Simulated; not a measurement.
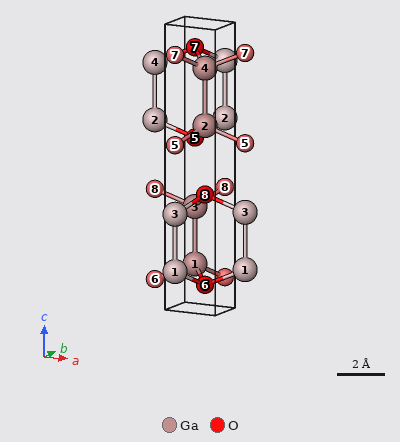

The structure (ball-and-stick view of the cell of the calculation, seen slightly off an axis; neighbours outside the cell are drawn fainter; atoms are numbered from 1 in the order of the input). An atom can appear more than once, as a periodic image.

**GaO: phonon calculation**

System: GaO (P6₃/mmc, 8 atoms in the cell).
Method: DFT PBE, scalar-relativistic, plane waves, PAW.

The run did not end well. It belongs to a series of runs on one base structure; here: zone-centre phonons at 5 GPa. Figures and captions count atoms from 1; the log counts them from 0 in places.

### The input
```yaml
crystal:
  lattice:
    - [3.0916456606, 0.0, 0.0]
    - [-1.5458228303, 2.6774436815, 0.0]
    - [0.0, 0.0, 12.3071501357]
  atoms:
    - { symbol: Ga, position: [0.3333333333, 0.6666666667, 0.1496554153] }
    - { symbol: Ga, position: [0.6666666667, 0.3333333333, 0.6496554153] }
    - { symbol: Ga, position: [0.3333333333, 0.6666666667, 0.3503445847] }
    - { symbol: Ga, position: [0.6666666667, 0.3333333333, 0.8503445847] }
    - { symbol: O, position: [0.3333333333, 0.6666666667, 0.5920400009] }
    - { symbol: O, position: [0.6666666667, 0.3333333333, 0.0920400009] }
    - { symbol: O, position: [0.3333333333, 0.6666666667, 0.9079599991] }
    - { symbol: O, position: [0.6666666667, 0.3333333333, 0.4079599991] }
basis:
  ecutwfc: 420
kpoints:
  mp_grid: { grid: [12, 12, 4] }
hamiltonian:
  xc: pbe
scf:
  occupations: { method: fixed }
output:
  eigenvalues: true
phonons:
  method: dfpt
  dielectric: true
  rigid_motions: translations
  eigenvectors: true
```

Run on 2 threads of Intel Xeon @ 2.50GHz (Skylake/Cascade Lake), 189 GiB of memory available, shared host.

Launch command:
```bash
dft run input.yaml --threads 2 --pin off --max-ram 6144MiB --backend cpu --events-out ev --progress --plain --runs-dir out
```

### Log
```
Engine: dft, x86_64-unknown-linux-gnu
Pseudopotentials: kind: paw
Pseudopotential: Ga, paw, valence charge 13, recommended cutoff 420 eV (normal), Ga.paw
Pseudopotential: O, paw, valence charge 6, recommended cutoff 420 eV (normal), O.paw
Functional definition: PBE
  parameter kappa = 0.804
  parameter beta = 0.06672455060314922
  exchange = pbe_x(kappa = kappa, mu = beta*pi^2/3)
  correlation = pbe_c(beta = beta)
Crystal: 8 atoms, lattice volume = 101.875 Å³
Basis set: ecut = 420 eV, 1997 PW (Γ), exchange–correlation on 48×48×180 points (8 copies of the dense FFT grid, shifted against one another)
Bands: 46, of which v1, the nominal top of the filled ones, is band 38 counted from 1 (37 counted from 0)
Symmetry: 24 space group operations
k-points: 164 of 576 (irreducible under 2 space group operations, time reversal used)
Non-local potential: Ga, projectors of the file, l = 0: 2, l = 1: 2, l = 2: 3, l = 3: 1
Non-local potential: O, projectors of the file, l = 0: 2, l = 1: 2, l = 2: 1
PAW form: soft (Blöchl's): semilocal exchange-correlation on the pseudo side does not see the compensation charge
PAW one-centre angular grid: Ga, 590 points (default); XC on 64 Gauss nodes
PAW one-centre angular grid: O, 110 points (default); XC on 64 Gauss nodes
Initial density: superposition of atomic densities (neutral atoms: chi_scale 0, normalization atom), corrected by the library's trained network
Initial wavefunctions: pseudopotential atomic-orbital guess
Functional: x = pbe(κ = 0.804, μ = 0.2195149727645171), c = pbe(β = 0.06672455060314922)
SCF iter   1: F=—  HF=-17403.295980 eV  |F-HF|=—  |Δ(HF+E_count)|=         —  Δρ=8.17e-3  dr2=1.18e-1  ethr=1.77e-3  ⟨swp⟩=5.0  Hψ=23595  notcnv=0  defer=970
preconditioner: auto → Resta (q_TF=auto, 2.598 Å⁻¹)  ε∞=4.7  [insulator: Δε(μ)=0.829 eV  Ē_g=16.615 eV  n_scr=40 (ndim 8)  ℏωp=32.1 eV  f_vac=0.034  ε∞_Penn≈4.7]
SCF iter   2: F=—  HF=-17403.272607 eV  |F-HF|=—  |Δ(HF+E_count)|=   2.34e-2  Δρ=3.34e-3  dr2=1.33e-2  ethr=1.55e-4  ⟨swp⟩=2.0  Hψ=9920  notcnv=0  defer=981
SCF iter   3: F=—  HF=-17403.269372 eV  |F-HF|=—  |Δ(HF+E_count)|=   3.24e-3  Δρ=1.30e-3  dr2=4.92e-3  ethr=1.75e-5  ⟨swp⟩=2.0  Hψ=9514  notcnv=0  defer=984
SCF iter   4: F=—  HF=-17403.268067 eV  |F-HF|=—  |Δ(HF+E_count)|=   1.31e-3  Δρ=4.55e-4  dr2=1.66e-4  ethr=6.47e-6  ⟨swp⟩=3.1  Hψ=13521  notcnv=0  defer=984
SCF iter   5: F=—  HF=-17403.268072 eV  |F-HF|=—  |Δ(HF+E_count)|=   4.94e-6  Δρ=2.17e-4  dr2=3.81e-5  ethr=2.18e-7  ⟨swp⟩=2.0  Hψ=12190  notcnv=0  defer=850
SCF iter   6: F=—  HF=-17403.268088 eV  |F-HF|=—  |Δ(HF+E_count)|=   1.63e-5  Δρ=5.33e-5  dr2=2.52e-6  ethr=5.02e-8  ⟨swp⟩=2.0  Hψ=12354  notcnv=0  defer=580
SCF iter   7: F=—  HF=-17403.268092 eV  |F-HF|=—  |Δ(HF+E_count)|=   4.41e-6  Δρ=1.40e-5  dr2=1.72e-7  ethr=3.32e-9  ⟨swp⟩=2.0  Hψ=12978  notcnv=0  defer=580
SCF iter   8: F=—  HF=-17403.268093 eV  |F-HF|=—  |Δ(HF+E_count)|=   2.67e-7  Δρ=3.24e-6  dr2=1.07e-8  ethr=2.26e-10  ⟨swp⟩=2.0  Hψ=12849  notcnv=0  defer=580
SCF iter   9: F=—  HF=-17403.268093 eV  |F-HF|=—  |Δ(HF+E_count)|=   3.36e-8  Δρ=6.28e-7  dr2=3.41e-10  ethr=1.41e-11  ⟨swp⟩=2.2  Hψ=13068  notcnv=0  defer=580
SCF iter  10: F=-17403.268093 eV  HF=-17403.268093 eV  |F-HF|=2.18e-11  |Δ(HF+E_count)|=  9.31e-10  Δρ=1.37e-7  dr2=1.71e-11  ethr=1.00e-12  ⟨swp⟩=12.3  Hψ=44047  notcnv=0
SCF 1 converged in 10 iterations: F = -17403.268093 eV  dr2 = 1.71e-11
  greatest PAW one-centre occupation: 0.996 electrons in one spin orbital (limit 2), on the Ga atom at site 3 (counted from 0), in its partial waves of l = 2
DFPT response loops at Γ: preconditioner auto → Resta (q_TF=auto, 2.598 Å⁻¹)  ε∞=8.2 (no band partly filled); β = 1.00, the filter's whole step (`scf.mixing.beta` (0.50) is not read by the response loops at its default; to damp them type it under 1.00, their step now; it binds the ground state too); Broyden in place of MSR1
── the response to a field inside a basis, on 16×16×6 k-points: an SCF that follows is theirs, and a resumed run solves both again ──
Bands: 39, of which v1, the nominal top of the filled ones, is band 38 counted from 1 (37 counted from 0)
k-points: 216 of 1536 (irreducible under 8 space group operations)
Initial density: handed on by an earlier stage of this run
Initial wavefunctions: pseudopotential atomic-orbital guess (no wavefunctions were taken with the density)
Eigensolver: Dense (216 Hₖ)
SCF iter   1: F=—  HF=-17403.039973 eV  |F-HF|=—  |Δ(HF+E_count)|=         —  Δρ=6.55e-4  dr2=1.14e-4  ethr=1.00e-1
preconditioner: auto → Resta (q_TF=auto, 2.598 Å⁻¹)  ε∞=6.4  [insulator: Δε(μ)=1.076 eV  Ē_g=13.863 eV  n_scr=40 (ndim 8)  ℏωp=32.1 eV  f_vac=0.036  ε∞_Penn≈6.4]
SCF iter   2: F=—  HF=-17403.040071 eV  |F-HF|=—  |Δ(HF+E_count)|=   9.79e-5  Δρ=3.43e-4  dr2=3.25e-5  ethr=1.50e-7
SCF iter   3: F=—  HF=-17403.040117 eV  |F-HF|=—  |Δ(HF+E_count)|=   4.60e-5  Δρ=1.21e-4  dr2=6.60e-6  ethr=4.27e-8
SCF iter   4: F=—  HF=-17403.040121 eV  |F-HF|=—  |Δ(HF+E_count)|=   3.50e-6  Δρ=2.74e-5  dr2=5.14e-7  ethr=8.68e-9
SCF iter   5: F=—  HF=-17403.040121 eV  |F-HF|=—  |Δ(HF+E_count)|=   2.66e-7  Δρ=1.28e-5  dr2=1.75e-7  ethr=6.76e-10
SCF iter   6: F=-17403.040121 eV  HF=-17403.040121 eV  |F-HF|=5.63e-9  |Δ(HF+E_count)|=   1.14e-7  Δρ=2.40e-6  dr2=8.71e-9  ethr=2.30e-10
SCF 1 converged in 6 iterations: F = -17403.040121 eV  dr2 = 8.71e-9
  greatest PAW one-centre occupation: 0.995 electrons in one spin orbital (limit 2), on the Ga atom at site 2 (counted from 0), in its partial waves of l = 2
DFPT response loops at Γ: preconditioner auto → Resta (q_TF=auto, 2.598 Å⁻¹)  ε∞=7.5 (no band partly filled); β = 1.00, the filter's whole step (`scf.mixing.beta` (0.50) is not read by the response loops at its default; to damp them type it under 1.00, their step now; it binds the ground state too); Broyden in place of MSR1
Step cancelled. What follows is not a result of the run: it is the report of the run's own solve, on kpoints, which converged after 10 SCF iterations.
Free energy (F): -17403.268093 eV
Harris-Foulkes:  -17403.268093 eV  (|F-HF|=2.18e-11)
Internal energy: -17403.268093 eV  (E = F + TS)
E sigma→0 (E₀):  -17403.268093 eV
Fermi energy:    8.181362 eV
--- Per-component energies (eV) ---
  E_band       = -185.249513
  E_kinetic    = 1164.187691
  E_local      = -8887.152850  (includes V_loc(G=0)·N_el)
  E_nonlocal   = 1906.027705
  E_hartree    = 4025.230534
  E_xc         = -568.446274
  E_vxc        = -605.310412  (∫ρ·V_xc dr)
  E_paw        = -8602.948954  (= ΣΔE_a)
  E_vpaw       = -1813.472023  (= ΣTr[D̂ρ^β])
  E_aug_tail   = 0.009281  (compensation charges beyond the density's cutoff)
  E_ewald      = -6440.175226
  E_smearing   = -0.000000  (= −TS)
  E_closure    = 0.000000  (closes the sum)
  Σ components = -17403.268093   (vs F -17403.268093, Δ=0.00e0)
--- Band table (eV; the first three rows and the last of 164) ---
  k-point 0: bands = ["-11.1812", "-11.1099", "-10.7916", "-10.7128", "-5.8855", "-5.8855", "-5.8811", "-5.8811", "-5.8437", "-5.8437", "-5.8404", "-5.8404", "-5.8018", "-5.7097", "-5.6023", "-5.6023", "-5.6010", "-5.6010", "-5.4564", "-5.4564", "-5.4539", "-5.4539", "-5.4139", "-5.2839", "0.9430", "1.3712", "3.8390", "4.9787", "5.6177", "5.6177", "5.6609", "5.6609", "5.8201", "5.8201", "5.8624", "5.8624", "6.3806", "8.1814", "9.0829", "10.5448", "12.6943", "12.7810", "17.6427", "17.6505", "18.1268", "18.1268"]
  k-point 1: bands = ["-11.1723", "-11.1224", "-10.7780", "-10.7227", "-5.8848", "-5.8848", "-5.8818", "-5.8818", "-5.8432", "-5.8432", "-5.8409", "-5.8409", "-5.7912", "-5.7274", "-5.6021", "-5.6021", "-5.6012", "-5.6012", "-5.4560", "-5.4560", "-5.4542", "-5.4542", "-5.3907", "-5.3001", "0.9969", "1.2971", "3.9793", "4.7500", "5.6233", "5.6233", "5.6535", "5.6535", "5.8279", "5.8279", "5.8574", "5.8574", "6.6506", "7.8074", "9.4388", "10.3867", "12.7144", "12.7740", "17.6379", "17.6440", "18.1569", "18.1569"]
  k-point 2: bands = ["-11.1491", "-11.1491", "-10.7486", "-10.7486", "-5.8834", "-5.8834", "-5.8834", "-5.8834", "-5.8420", "-5.8420", "-5.8420", "-5.8420", "-5.7625", "-5.7625", "-5.6016", "-5.6016", "-5.6016", "-5.6016", "-5.4551", "-5.4551", "-5.4551", "-5.4551", "-5.3423", "-5.3423", "1.1372", "1.1372", "4.3317", "4.3317", "5.6372", "5.6372", "5.6372", "5.6372", "5.8436", "5.8436", "5.8436", "5.8436", "7.2036", "7.2036", "9.9735", "9.9735", "12.7505", "12.7505", "17.6356", "17.6356", "18.2352", "18.2352"]
  k-point 163: bands = ["-10.4576", "-10.4576", "-10.3219", "-10.3219", "-5.8005", "-5.8005", "-5.7633", "-5.7633", "-5.6958", "-5.6958", "-5.6580", "-5.6580", "-5.5978", "-5.5978", "-5.5869", "-5.5869", "-5.5042", "-5.5042", "-5.3662", "-5.3662", "-5.1233", "-5.1233", "-4.9695", "-4.9695", "1.2391", "1.2391", "1.9182", "1.9182", "3.3379", "3.3379", "3.8550", "3.8550", "4.5540", "4.5540", "5.6912", "5.6912", "7.7908", "7.7908", "12.0130", "12.0130", "13.8894", "13.8894", "14.3884", "14.3884", "15.9923", "15.9923"]
End of that report.
Error: SIGTERM received: cancelled by the caller after 864 completed visits to k-points in the stopped stage of the field's basis
The harmonic force constants that this run solved are whole in [file]
```

### What the run reported

| quantity | value |
| --- | --- |
| outcome | stopped at the time limit |
| space group (tolerance 0.01 Å) | P6₃/mmc (194) |
| wall time | 16 min (CPU time 31 min) |
| peak memory | 3.2 GiB |

The run was cut off by its time limit, so the output is incomplete.
